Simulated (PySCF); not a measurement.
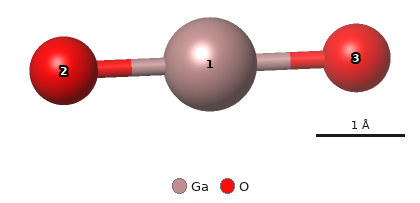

*The structure (ball-and-stick view, seen at a tilt; atoms are numbered from 1 in the order of the input). Sticks mark near contacts.*

Bond lengths as drawn: Ga–O 1.69 Å.

Frequency calculation, with input and output: GaO₂

System: GaO₂, multiplicity 2.
Method: UKS-based PBE0, Ga def2-TZVP, O def2-TZVP; non-relativistic Hamiltonian; density fitting (PySCF 2.14.0).

## The input
```python
from pyscf import gto, scf, dft
mol = gto.M(atom='''
Ga    -0.000000     0.000000     0.000000
O      1.685671     0.000000     0.000000
O     -1.685671     0.000000    -0.000000''',
    basis={'Ga': 'def2-TZVP', 'O': 'def2-TZVP'},
    charge=0, spin=1)
mf = dft.UKS(mol, xc='PBE0')
mf.grids.atom_grid = (75, 302)
aux = {'Ga': 'def2-universal-JKFIT', 'O': 'def2-universal-JKFIT'}
mf = mf.density_fit(auxbasis=aux)
mf.conv_tol = 1e-09
mf.diis_space = 10
mf.max_cycle = 60
mf.verbose = 4
mf.kernel()
```

The script is an equivalent of the set-up of the self-consistent field. The run itself was carried out by a driver, which started from the orbitals of the step before it where there was one and computed the further properties.

Launched with:
```bash
OMP_NUM_THREADS=4 python axn.py task.json out
```

## Output
```
init E= -2074.86037329309
  alpha nocc = 24  HOMO = -0.344292919050813  LUMO = -0.0783971903519998
  beta  nocc = 23  HOMO = -0.299462264800535  LUMO = -0.212951048410346
  HOMO = -0.299462264801  LUMO = -0.21295104841  gap/eV = 2.35409
cycle= 1 E= -2074.86037329308  delta_E= 5.91e-12  |g|= 1.88e-07  |ddm|= 3.89e-07
  alpha nocc = 24  HOMO = -0.344292860943015  LUMO = -0.0783971755425625
  beta  nocc = 23  HOMO = -0.29946222709715  LUMO = -0.212950995895618
  HOMO = -0.299462227097  LUMO = -0.212950995896  gap/eV = 2.35409
Extra cycle  E= -2074.86037329308  delta_E= -2.73e-12  |g|= 3.61e-07  |ddm|= 3.63e-07
converged SCF energy = -2074.86037329308  <S^2> = 0.80370645  2S+1 = 2.0530041
```

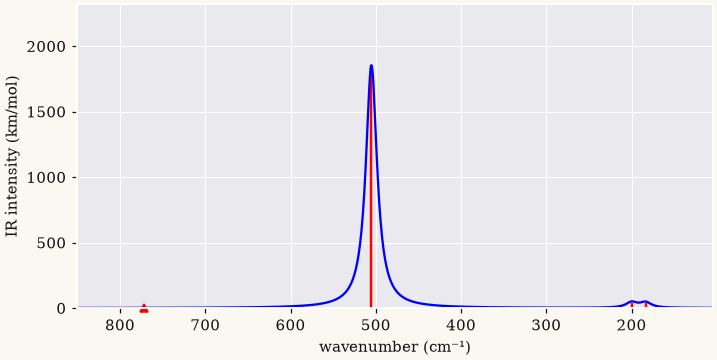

*Harmonic infrared spectrum, unscaled: sticks (degenerate modes added up, dark ones marked on the axis) with a Lorentzian envelope of 16 cm⁻¹ full width, scaled to the tallest stick.*

4 modes from 183 to 771 cm⁻¹, none imaginary. The strongest line is at 505 cm⁻¹ (1854 km/mol). All modes, in cm⁻¹ (km/mol): 183 (41), 200 (42), 505 (1854), 771 (0.0). The two bends of a linear molecule should be equal; they aren't, because the electronic state found breaks the axial symmetry.

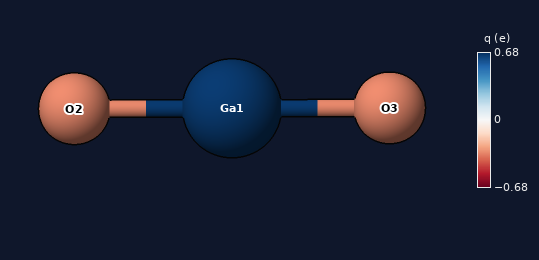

*Mulliken charges, as the colour of each atom (ball-and-stick view, seen on its broad side; atoms are numbered from 1 in the order of the input).*

By element: Ga +0.65 and O −0.32 e.

## Results in brief

| quantity | value |
| --- | --- |
| outcome | converged |
| total energy | −2074.860373 hartree |
| ⟨S²⟩ | 0.804 |
| zero-point energy | 0.003781 hartree |
| dipole moment | 0.00 D |
| wavenumbers, lowest and highest | 183 and 771 cm⁻¹ |
| hardware | 4 threads of Arm Neoverse N1, 24 GiB of memory available, shared host |
| wall time | 30 s (CPU time 96 s) |
| peak memory | 0.95 GiB |

## Notes

Checks after the run noted: the SCF density has lower symmetry than the nuclear frame.
